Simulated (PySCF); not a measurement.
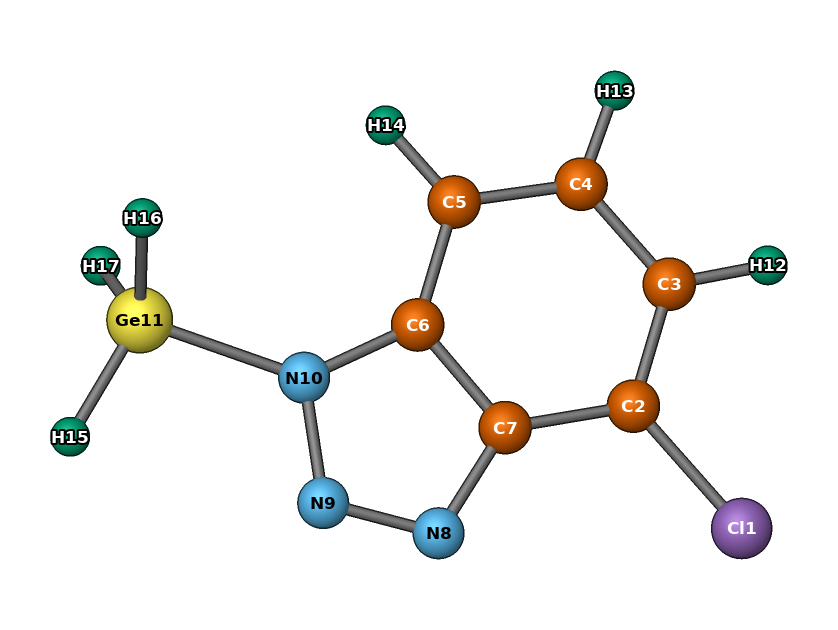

The questions are on isotropic NMR shieldings of the H atoms. The geometry was computed by an optimisation with GFN2-xTB. No frequency run is at hand to confirm it as a minimum. Properties computed with GIAO PBE0/pcSseg-1 NMR shielding, non-relativistic, gas phase (PySCF 2.14.0).

Give the isotropic NMR shieldings of the H atoms atom by atom.

| atom | σ (ppm) |
| --- | --- |
| H12 | 24.04 |
| H13 | 24.01 |
| H14 | 24.00 |
| H15 | 26.02 |
| H16 | 26.44 |
| H17 | 26.45 |

The geometry is semi-empirical. Around Ge such bond lengths and angles can be off by a tenth of an ångström or more and by several degrees, and values that hang on the shape move with them.

Time and hardware: the PBE0/pcSseg-1 NMR shielding run behind this (17 atoms in its input) took 1.8 min on one thread of Arm Neoverse N1, with a peak memory of 1.2 GiB. The host was shared, so the time is rough.
